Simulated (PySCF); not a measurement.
# C3H7NOSi: core binding energies at several levels of theory

How much do the core binding energies of C3H7NOSi (`CCO[SiH2]C#N`) depend on the level of theory, and what does each level cost?

The runs use PySCF 2.14.0, with density-fitted response routines of our own; the level of theory stands in each step. All values are computed, except where a source is named. Atoms are numbered from 0 throughout.

## Step 1: Starting geometry

13 atoms, charge 0, multiplicity 1; geometry from: GFN2-xTB. The atoms were then displaced at random by about 0.01 Å, so the start is not that level's minimum.

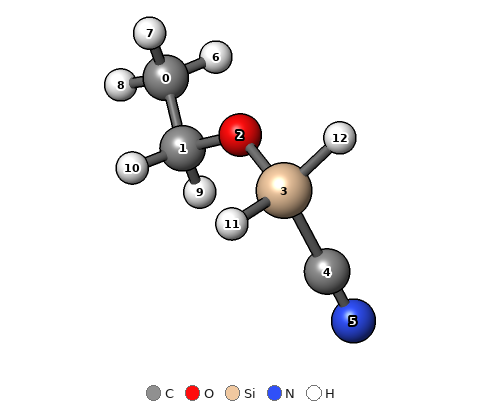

As it starts; carbon grey, oxygen red, silicon light orange, nitrogen blue, hydrogen white, atoms numbered.

## Step 2: Optimising the geometry at PBE0-D3(BJ)/def2-SVP

The job: settings as JSON, then the geometry in Å.

```
{"job": {"xc": "PBE0", "basis": "def2-SVP", "d3": "d3bj", "grid": 1, "shake": 0.01, "kind": "geom"}, "charge": 0, "multiplicity": 1}
C     -2.098030     0.044910    -0.519400
C     -0.804550    -0.479850    -0.004290
O      0.070590     0.585760     0.202210
Si     1.642110     0.650100     0.740970
C      2.740930    -0.383060    -0.355390
N      3.416440    -1.008710    -1.017300
H     -1.947170     0.600670    -1.457060
H     -2.530600     0.766010     0.194040
H     -2.817190    -0.739840    -0.674350
H     -0.364480    -1.175680    -0.716260
H     -0.964160    -1.018050     0.948650
H      1.787410     0.071840     2.087460
H      1.874530     2.069010     0.560390
```

The run is started by

```sh
$ OMP_NUM_THREADS=1 python probes_run.py task.json out
```

The driver reads the jobs from task.json and runs them one after another.

The program printed:

```text
step   0  E = -537.32992659  max force = 0.040153
step   1  E = -537.33583432  max force = 0.005018
step   2  E = -537.33634196  max force = 0.003670
step   3  E = -537.33651996  max force = 0.002433
step   4  E = -537.33660146  max force = 0.001294
step   5  E = -537.33662178  max force = 0.000385
step   6  E = -537.33662454  max force = 0.000682
step   7  E = -537.33662572  max force = 0.000637
step   8  E = -537.33662787  max force = 0.000449
optimisation converged
```

Wall time 32 s (1 thread of AMD EPYC 9R45, shared host); peak memory 0.52 GiB.

Step by step:

```csv
step,energy from step 0 (eV),largest force component (eV/Å)
0,0.0000,2.0648
1,-0.1608,0.2580
2,-0.1746,0.1887
3,-0.1794,0.1251
4,-0.1816,0.0665
5,-0.1822,0.0198
6,-0.1823,0.0351
7,-0.1823,0.0328
8,-0.1824,0.0231
```

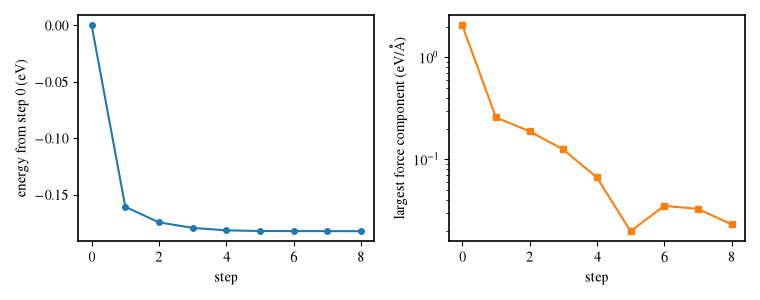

Energy and force, step by step.

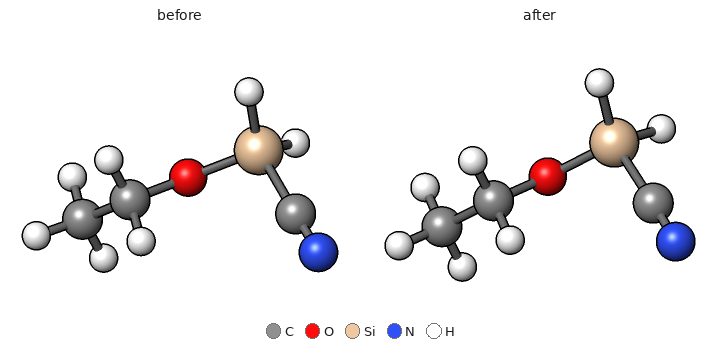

The geometry before (left) and after (right).

Close pairs (by a distance rule), those that changed most:

```csv
bond,before (Å),after (Å),change (Å)
Si3–H12,1.449,1.480,+0.031
C4–N5,1.134,1.160,+0.026
C0–H8,1.076,1.100,+0.024
C1–O2,1.394,1.417,+0.022
C0–C1,1.488,1.508,+0.020
C1–H9,1.088,1.106,+0.017
Si3–H11,1.473,1.489,+0.017
O2–Si3,1.663,1.647,-0.015
```

The final coordinates are the input of the step that follows.

```csv
at the end point,value
point group (found at 0.08 Å tolerance),C1
"rotational constants (GHz, main isotopes)","5.411, 1.514, 1.248"
dipole moment (D),3.11
```

## Step 3: Core-electron binding energies: SCAN, X2C

The job: settings as JSON, then the geometry in Å.

```
{"job": {"kind": "xps"}, "charge": 0, "multiplicity": 1}
C     -1.945337    -0.256865    -0.750519
C     -0.616208    -0.621155    -0.137492
O      0.133092     0.560607     0.083847
Si     1.631896     0.615163     0.765076
C      2.787827    -0.430474    -0.263715
N      3.473719    -1.099143    -0.917545
H     -1.796067     0.260125    -1.709709
H     -2.507589     0.412534    -0.083020
H     -2.548006    -1.159575    -0.930037
H     -0.054712    -1.299003    -0.806907
H     -0.764665    -1.157700     0.818706
H      1.668317     0.039491     2.138193
H      2.113253     2.014253     0.721124
```

With the program's defaults for keys left out, this is: delta-SCF UKS SCAN, pcX-2 on the ionised atom, pcseg-1 elsewhere, spin-free X2C.

The program printed:

```text
ground state, core basis on atom 0 (C), 154 functions
  cycle   1  E = -538.41936680  |g| = 7.15e-01
  cycle   2  E = -538.02601713  |g| = 1.53e+00
  cycle   3  E = -538.51197641  |g| = 2.75e-01
  cycle   4  E = -538.52531360  |g| = 1.45e-01
  cycle   5  E = -538.52950855  |g| = 5.56e-02
  cycle   6  E = -538.53021350  |g| = 8.28e-03
  cycle   7  E = -538.53022796  |g| = 2.29e-03
  cycle   8  E = -538.53022940  |g| = 6.61e-04
  cycle   9  E = -538.53022948  |g| = 2.07e-04
  E(ground) = -538.57348871 Eh
hole in C 1s of atom 0
  cycle   1  E = -527.28120827  |g| = 1.50e+00
  cycle   2  E = -526.79899699  |g| = 1.69e+00
  cycle   3  E = -527.79979151  |g| = 3.06e-01
  cycle   4  E = -527.82288209  |g| = 1.77e-01
  cycle   5  E = -527.83304564  |g| = 7.04e-02
  cycle   6  E = -527.83370742  |g| = 5.67e-02
  cycle   7  E = -527.83516221  |g| = 7.61e-03
  cycle   8  E = -527.83519217  |g| = 2.16e-03
  cycle   9  E = -527.83519522  |g| = 9.29e-04
  cycle  10  E = -527.83519661  |g| = 6.26e-04
  cycle  11  E = -527.83519535  |g| = 1.17e-04
  E(ion) = -527.87783668 Eh   <S^2> = 0.7675   hole on atom = 1.000   binding energy = 291.044 eV
ground state, core basis on atom 1 (C), 154 functions
  cycle   1  E = -538.53253416  |g| = 5.80e-02
  cycle   2  E = -538.53251484  |g| = 1.97e-02
  cycle   3  E = -538.53253186  |g| = 1.78e-02
  cycle   4  E = -538.53261320  |g| = 1.16e-03
  cycle   5  E = -538.53261430  |g| = 9.88e-04
  cycle   6  E = -538.53261525  |g| = 9.88e-05
  E(ground) = -538.57534275 Eh
hole in C 1s of atom 1
  cycle   1  E = -527.21750420  |g| = 1.50e+00
  cycle   2  E = -524.50014792  |g| = 2.59e+00
  cycle   3  E = -527.29842598  |g| = 9.99e-01
  cycle   4  E = -527.61258491  |g| = 6.16e-01
  cycle   5  E = -527.72300499  |g| = 3.22e-01
  cycle   6  E = -527.76103946  |g| = 1.80e-01
  cycle   7  E = -527.77429699  |g| = 1.97e-02
  cycle   8  E = -527.77449474  |g| = 7.27e-03
  cycle   9  E = -527.77453240  |g| = 2.76e-03
  cycle  10  E = -527.77454140  |g| = 1.40e-03
  cycle  11  E = -527.77454314  |g| = 6.20e-04
  cycle  12  E = -527.77454299  |g| = 2.83e-04
  E(ion) = -527.81649737 Eh   <S^2> = 0.7726   hole on atom = 1.000   binding energy = 292.763 eV
ground state, core basis on atom 2 (O), 154 functions
  cycle   1  E = -538.56277104  |g| = 1.01e-01
  cycle   2  E = -538.56164023  |g| = 9.17e-02
  cycle   3  E = -538.56247747  |g| = 6.22e-02
  cycle   4  E = -538.56309927  |g| = 1.86e-02
  cycle   5  E = -538.56317604  |g| = 4.30e-03
  cycle   6  E = -538.56317896  |g| = 5.70e-04
  cycle   7  E = -538.56317741  |g| = 9.30e-05
  E(ground) = -538.60419612 Eh
hole in O 1s of atom 2
  cycle   1  E = -517.93814839  |g| = 2.23e+00
  cycle   2  E = -517.28498197  |g| = 2.31e+00
  cycle   3  E = -518.62266749  |g| = 6.01e-01
  cycle   4  E = -518.46296590  |g| = 7.69e-01
  cycle   5  E = -518.76346916  |g| = 1.28e-01
  cycle   6  E = -518.77075119  |g| = 3.57e-02
  cycle   7  E = -518.77140166  |g| = 7.79e-03
  cycle   8  E = -518.77142546  |g| = 2.30e-03
  cycle   9  E = -518.77142813  |g| = 9.20e-04
  cycle  10  E = -518.77142794  |g| = 2.29e-04
  E(ion) = -518.81237133 Eh   <S^2> = 0.7622   hole on atom = 1.000   binding energy = 538.563 eV
ground state, core basis on atom 3 (Si), 165 functions
  cycle   1  E = -538.63096234  |g| = 3.00e-01
  cycle   2  E = -538.62749525  |g| = 1.65e-01
  cycle   3  E = -538.62442701  |g| = 2.00e-01
  cycle   4  E = -538.63164436  |g| = 5.68e-02
  cycle   5  E = -538.63232969  |g| = 1.46e-02
  cycle   6  E = -538.63237549  |g| = 9.97e-04
  cycle   7  E = -538.63237375  |g| = 2.39e-04
  E(ground) = -538.63438447 Eh
hole in Si 1s of atom 3
  cycle   1  E = -469.65038741  |g| = 4.35e+00
  cycle   2  E = -469.18019583  |g| = 2.42e+00
  cycle   3  E = -469.24285092  |g| = 1.65e+00
  cycle   4  E = -470.38222185  |g| = 8.12e-01
  cycle   5  E = -470.65087202  |g| = 3.13e-01
  cycle   6  E = -470.68908879  |g| = 1.41e-01
  cycle   7  E = -470.69667699  |g| = 4.67e-02
  cycle   8  E = -470.69758952  |g| = 1.14e-02
  cycle   9  E = -470.69765146  |g| = 3.15e-03
  cycle  10  E = -470.69765682  |g| = 1.10e-03
  cycle  11  E = -470.69765755  |g| = 2.39e-04
  E(ion) = -470.70741892 Eh   <S^2> = 0.7522   hole on atom = 1.000   binding energy = 1848.387 eV
hole in Si 2p of atom 3
  cycle   1  E = -534.31178268  |g| = 1.23e+00
  cycle   2  E = -533.82361522  |g| = 1.39e+00
  cycle   3  E = -534.20495954  |g| = 9.34e-01
  cycle   4  E = -534.59931841  |g| = 2.50e-01
  cycle   5  E = -534.62214859  |g| = 1.10e-01
  cycle   6  E = -534.62643989  |g| = 5.52e-02
  cycle   7  E = -534.62774322  |g| = 1.42e-02
  cycle   8  E = -534.62783000  |g| = 3.36e-03
  cycle   9  E = -534.62783465  |g| = 9.98e-04
  cycle  10  E = -534.62783579  |g| = 2.89e-04
  E(ion) = -534.64122345 Eh   <S^2> = 0.7516   hole on atom = 1.003   binding energy = 108.659 eV
  2p3/2 = 108.417 eV   2p1/2 = 109.042 eV
ground state, core basis on atom 4 (C), 154 functions
  cycle   1  E = -538.53434940  |g| = 6.29e-02
  cycle   2  E = -538.53423649  |g| = 3.94e-02
  cycle   3  E = -538.53405925  |g| = 4.81e-02
  cycle   4  E = -538.53448898  |g| = 1.71e-02
  cycle   5  E = -538.53455900  |g| = 4.00e-03
  cycle   6  E = -538.53456209  |g| = 3.92e-04
  E(ground) = -538.57968673 Eh
hole in C 1s of atom 4
  cycle   1  E = -527.26261055  |g| = 1.50e+00
  cycle   2  E = -521.45134142  |g| = 2.76e+00
  cycle   3  E = -526.80526956  |g| = 1.29e+00
  cycle   4  E = -527.53967332  |g| = 7.75e-01
  cycle   5  E = -527.75088073  |g| = 3.54e-01
  cycle   6  E = -527.79994614  |g| = 1.39e-01
  cycle   7  E = -527.80845677  |g| = 4.92e-02
  cycle   8  E = -527.80950600  |g| = 1.62e-02
  cycle   9  E = -527.80970864  |g| = 6.57e-03
  cycle  10  E = -527.80980158  |g| = 3.96e-03
  cycle  11  E = -527.80985886  |g| = 2.43e-03
  cycle  12  E = -527.80987567  |g| = 1.11e-03
  cycle  13  E = -527.80987714  |g| = 3.83e-04
  E(ion) = -527.85271624 Eh   <S^2> = 0.8252   hole on atom = 1.000   binding energy = 291.896 eV
ground state, core basis on atom 5 (N), 154 functions
  cycle   1  E = -538.54401294  |g| = 7.47e-02
  cycle   2  E = -538.54300559  |g| = 7.18e-02
  cycle   3  E = -538.54252299  |g| = 8.52e-02
  cycle   4  E = -538.54413921  |g| = 3.75e-03
  cycle   5  E = -538.54414085  |g| = 9.81e-04
  cycle   6  E = -538.54414113  |g| = 3.66e-04
  E(ground) = -538.58616290 Eh
hole in N 1s of atom 5
  cycle   1  E = -522.94202480  |g| = 1.84e+00
  cycle   2  E = -517.99587665  |g| = 2.91e+00
  cycle   3  E = -522.73828453  |g| = 1.30e+00
  cycle   4  E = -523.42022394  |g| = 7.29e-01
  cycle   5  E = -523.58287285  |g| = 3.90e-01
  cycle   6  E = -523.63485404  |g| = 1.20e-01
  cycle   7  E = -523.64437987  |g| = 3.65e-02
  cycle   8  E = -523.64515543  |g| = 1.77e-02
  cycle   9  E = -523.64538185  |g| = 8.54e-03
  cycle  10  E = -523.64547939  |g| = 5.28e-03
  cycle  11  E = -523.64552961  |g| = 1.93e-03
  cycle  12  E = -523.64553324  |g| = 7.08e-04
  cycle  13  E = -523.64553343  |g| = 3.10e-04
  E(ion) = -523.68687770 Eh   <S^2> = 0.8267   hole on atom = 1.000   binding energy = 405.430 eV
```

Wall time 28 s (1 thread of AMD EPYC 9R45, shared host); peak memory 0.61 GiB.

The holes in one table. −ε is the ground-state orbital energy:

```csv
hole,stands for,environment,ΔSCF (eV; 2p as the shell's mean),−ε (eV),⟨S²⟩
C1s on C0,C0,methyl carbon,291.04,273.7,0.767
C1s on C1,C1,sp3 CH2 bonded to O,292.76,275.5,0.773
O1s on O2,O2,"oxygen bonded to C, Si",538.56,517.2,0.762
Si1s on Si3,Si3,"silicon bonded to C, O, 2 H",1848.39,1794.9,0.752
Si2p on Si3,Si3,"silicon bonded to C, O, 2 H",108.63,97.6,0.752
C1s on C4,C4,nitrile carbon,291.90,274.4,0.825
N1s on N5,N5,nitrile nitrogen,405.43,386.4,0.827
```

With the spin-orbit splitting: Si3 2p3/2 108.42, 2p1/2 109.04 eV. The table gives each 2p level as the mean over the whole 2p shell (two parts 2p3/2, one part 2p1/2), which differs a little from the single hole in the log.

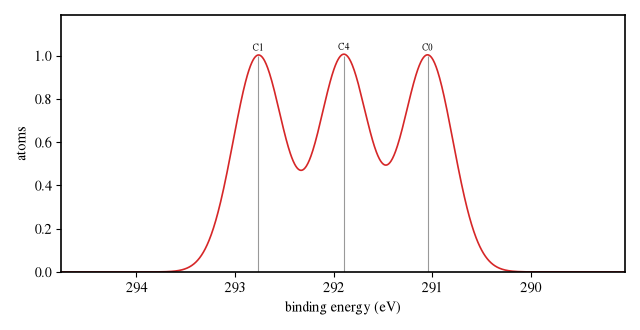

The C1s photoelectron lines, weighted by the number of atoms. Lines are broadened to a width of 0.60 eV (Gaussian).

## Step 4: Core-electron binding energies: B3LYP, X2C

Same as in step 3 but for these lines:

```diff
@@ -1,2 +1,2 @@
-{"job": {"kind": "xps"}, "charge": 0, "multiplicity": 1}
+{"job": {"kind": "xps", "xc": "B3LYP"}, "charge": 0, "multiplicity": 1}
 C     -1.945337    -0.256865    -0.750519
```

With the program's defaults for keys left out, this is: delta-SCF UKS B3LYP, pcX-2 on the ionised atom, pcseg-1 elsewhere, spin-free X2C.

The program printed:

```text
ground state, core basis on atom 0 (C), 154 functions
  cycle   1  E = -538.57401963  |g| = 7.23e-01
  cycle   2  E = -538.26137548  |g| = 1.43e+00
  cycle   3  E = -538.67522161  |g| = 2.02e-01
  cycle   4  E = -538.68176225  |g| = 1.09e-01
  cycle   5  E = -538.68410249  |g| = 3.49e-02
  cycle   6  E = -538.68437441  |g| = 4.01e-03
  cycle   7  E = -538.68437718  |g| = 1.07e-03
  cycle   8  E = -538.68437758  |g| = 1.91e-04
  E(ground) = -538.68380262 Eh
hole in C 1s of atom 0
  cycle   1  E = -527.43919612  |g| = 1.51e+00
  cycle   2  E = -527.06470023  |g| = 1.63e+00
  cycle   3  E = -527.96092802  |g| = 2.50e-01
  cycle   4  E = -527.98081224  |g| = 1.09e-01
  cycle   5  E = -527.98490809  |g| = 3.10e-02
  cycle   6  E = -527.98513815  |g| = 1.94e-02
  cycle   7  E = -527.98530319  |g| = 3.52e-03
  cycle   8  E = -527.98531027  |g| = 1.28e-03
  cycle   9  E = -527.98531192  |g| = 5.97e-04
  cycle  10  E = -527.98531219  |g| = 1.70e-04
  E(ion) = -527.98472481 Eh   <S^2> = 0.7596   hole on atom = 1.000   binding energy = 291.137 eV
ground state, core basis on atom 1 (C), 154 functions
  cycle   1  E = -538.68590280  |g| = 4.35e-02
  cycle   2  E = -538.68588008  |g| = 2.00e-02
  cycle   3  E = -538.68592480  |g| = 1.40e-02
  cycle   4  E = -538.68596827  |g| = 2.13e-03
  cycle   5  E = -538.68596804  |g| = 6.60e-04
  cycle   6  E = -538.68596876  |g| = 1.46e-04
  E(ground) = -538.68547557 Eh
hole in C 1s of atom 1
  cycle   1  E = -527.37457647  |g| = 1.51e+00
  cycle   2  E = -526.21957781  |g| = 2.11e+00
  cycle   3  E = -527.86033795  |g| = 3.77e-01
  cycle   4  E = -527.87598718  |g| = 3.38e-01
  cycle   5  E = -527.91815927  |g| = 1.26e-01
  cycle   6  E = -527.92438529  |g| = 5.10e-02
  cycle   7  E = -527.92539338  |g| = 6.22e-03
  cycle   8  E = -527.92541328  |g| = 1.99e-03
  cycle   9  E = -527.92541842  |g| = 8.81e-04
  cycle  10  E = -527.92541869  |g| = 3.01e-04
  E(ion) = -527.92490900 Eh   <S^2> = 0.7611   hole on atom = 1.000   binding energy = 292.810 eV
ground state, core basis on atom 2 (O), 154 functions
  cycle   1  E = -538.71545912  |g| = 7.05e-02
  cycle   2  E = -538.71510562  |g| = 5.69e-02
  cycle   3  E = -538.71542888  |g| = 3.68e-02
  cycle   4  E = -538.71564572  |g| = 8.58e-03
  cycle   5  E = -538.71566057  |g| = 2.39e-03
  cycle   6  E = -538.71566393  |g| = 3.31e-04
  E(ground) = -538.71533705 Eh
hole in O 1s of atom 2
  cycle   1  E = -518.10683624  |g| = 2.24e+00
  cycle   2  E = -517.65022149  |g| = 2.23e+00
  cycle   3  E = -518.87138173  |g| = 4.11e-01
  cycle   4  E = -518.82791417  |g| = 4.74e-01
  cycle   5  E = -518.93113237  |g| = 7.10e-02
  cycle   6  E = -518.93320558  |g| = 1.70e-02
  cycle   7  E = -518.93334891  |g| = 2.79e-03
  cycle   8  E = -518.93335302  |g| = 7.92e-04
  cycle   9  E = -518.93335360  |g| = 2.84e-04
  E(ion) = -518.93318836 Eh   <S^2> = 0.7570   hole on atom = 1.000   binding energy = 538.300 eV
ground state, core basis on atom 3 (Si), 165 functions
  cycle   1  E = -538.75822257  |g| = 1.75e-01
  cycle   2  E = -538.75719887  |g| = 1.04e-01
  cycle   3  E = -538.75730343  |g| = 9.39e-02
  cycle   4  E = -538.75886530  |g| = 2.72e-02
  cycle   5  E = -538.75899614  |g| = 9.90e-03
  cycle   6  E = -538.75901844  |g| = 4.92e-04
  cycle   7  E = -538.75901593  |g| = 1.10e-04
  E(ground) = -538.75881367 Eh
hole in Si 1s of atom 3
  cycle   1  E = -469.81345997  |g| = 4.39e+00
  cycle   2  E = -469.87221187  |g| = 2.15e+00
  cycle   3  E = -470.09644566  |g| = 1.28e+00
  cycle   4  E = -470.66902958  |g| = 6.86e-01
  cycle   5  E = -470.86180287  |g| = 1.98e-01
  cycle   6  E = -470.87688421  |g| = 8.38e-02
  cycle   7  E = -470.87952342  |g| = 2.04e-02
  cycle   8  E = -470.87971015  |g| = 4.31e-03
  cycle   9  E = -470.87971933  |g| = 8.94e-04
  cycle  10  E = -470.87971951  |g| = 2.49e-04
  E(ion) = -470.87955249 Eh   <S^2> = 0.7517   hole on atom = 1.000   binding energy = 1847.089 eV
hole in Si 2p of atom 3
  cycle   1  E = -534.44480590  |g| = 1.23e+00
  cycle   2  E = -534.26606636  |g| = 1.16e+00
  cycle   3  E = -534.54414740  |g| = 7.02e-01
  cycle   4  E = -534.75255658  |g| = 1.69e-01
  cycle   5  E = -534.76300270  |g| = 6.95e-02
  cycle   6  E = -534.76473850  |g| = 3.06e-02
  cycle   7  E = -534.76513073  |g| = 5.40e-03
  cycle   8  E = -534.76514378  |g| = 9.23e-04
  cycle   9  E = -534.76514552  |g| = 3.99e-04
  E(ion) = -534.76500158 Eh   <S^2> = 0.7518   hole on atom = 1.002   binding energy = 108.677 eV
  2p3/2 = 108.432 eV   2p1/2 = 109.053 eV
ground state, core basis on atom 4 (C), 154 functions
  cycle   1  E = -538.68904922  |g| = 5.13e-02
  cycle   2  E = -538.68826448  |g| = 6.83e-02
  cycle   3  E = -538.68904487  |g| = 3.35e-02
  cycle   4  E = -538.68926984  |g| = 9.36e-03
  cycle   5  E = -538.68928585  |g| = 2.00e-03
  cycle   6  E = -538.68928519  |g| = 1.77e-04
  E(ground) = -538.68868009 Eh
hole in C 1s of atom 4
  cycle   1  E = -527.41950869  |g| = 1.50e+00
  cycle   2  E = -521.88373059  |g| = 2.79e+00
  cycle   3  E = -527.18086888  |g| = 1.16e+00
  cycle   4  E = -527.74663081  |g| = 6.99e-01
  cycle   5  E = -527.92455864  |g| = 2.64e-01
  cycle   6  E = -527.95157889  |g| = 1.03e-01
  cycle   7  E = -527.95572767  |g| = 3.57e-02
  cycle   8  E = -527.95624468  |g| = 9.07e-03
  cycle   9  E = -527.95632947  |g| = 3.54e-03
  cycle  10  E = -527.95637079  |g| = 2.05e-03
  cycle  11  E = -527.95638736  |g| = 8.85e-04
  cycle  12  E = -527.95638887  |g| = 3.55e-04
  E(ion) = -527.95584061 Eh   <S^2> = 0.7833   hole on atom = 1.000   binding energy = 292.055 eV
ground state, core basis on atom 5 (N), 154 functions
  cycle   1  E = -538.69642223  |g| = 6.14e-02
  cycle   2  E = -538.69488826  |g| = 9.17e-02
  cycle   3  E = -538.69639055  |g| = 3.63e-02
  cycle   4  E = -538.69667500  |g| = 2.08e-03
  cycle   5  E = -538.69667389  |g| = 7.42e-04
  cycle   6  E = -538.69667372  |g| = 9.21e-05
  E(ground) = -538.69630185 Eh
hole in N 1s of atom 5
  cycle   1  E = -523.10201038  |g| = 1.85e+00
  cycle   2  E = -518.62687900  |g| = 2.95e+00
  cycle   3  E = -523.11153724  |g| = 1.15e+00
  cycle   4  E = -523.62679677  |g| = 6.49e-01
  cycle   5  E = -523.76589052  |g| = 2.70e-01
  cycle   6  E = -523.79101759  |g| = 6.81e-02
  cycle   7  E = -523.79343748  |g| = 2.67e-02
  cycle   8  E = -523.79375322  |g| = 8.71e-03
  cycle   9  E = -523.79379924  |g| = 3.49e-03
  cycle  10  E = -523.79381379  |g| = 1.74e-03
  cycle  11  E = -523.79382123  |g| = 7.12e-04
  cycle  12  E = -523.79382226  |g| = 1.92e-04
  E(ion) = -523.79343154 Eh   <S^2> = 0.7796   hole on atom = 1.000   binding energy = 405.528 eV
```

Wall time 36 s (1 thread of AMD EPYC 9R45, shared host); peak memory 0.63 GiB.

The holes in one table. −ε is the ground-state orbital energy:

```csv
hole,stands for,environment,ΔSCF (eV; 2p as the shell's mean),−ε (eV),⟨S²⟩
C1s on C0,C0,methyl carbon,291.14,277.1,0.760
C1s on C1,C1,sp3 CH2 bonded to O,292.81,278.9,0.761
O1s on O2,O2,"oxygen bonded to C, Si",538.30,521.4,0.757
Si1s on Si3,Si3,"silicon bonded to C, O, 2 H",1847.09,1804.5,0.752
Si2p on Si3,Si3,"silicon bonded to C, O, 2 H",108.64,100.3,0.752
C1s on C4,C4,nitrile carbon,292.06,277.7,0.783
N1s on N5,N5,nitrile nitrogen,405.53,390.2,0.780
```

With the spin-orbit splitting: Si3 2p3/2 108.43, 2p1/2 109.05 eV. The table gives each 2p level as the mean over the whole 2p shell (two parts 2p3/2, one part 2p1/2), which differs a little from the single hole in the log.

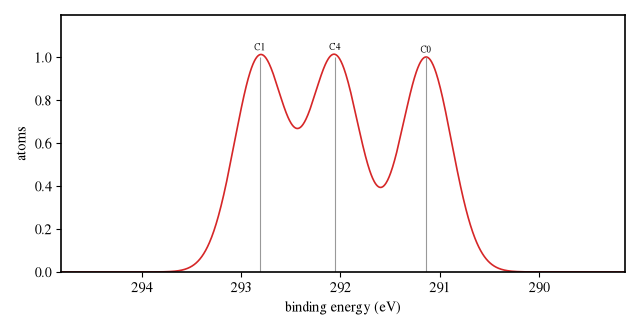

The C1s photoelectron lines, weighted by the number of atoms. Lines are broadened to a width of 0.60 eV (Gaussian).

(Continued in part 2 of 4.)
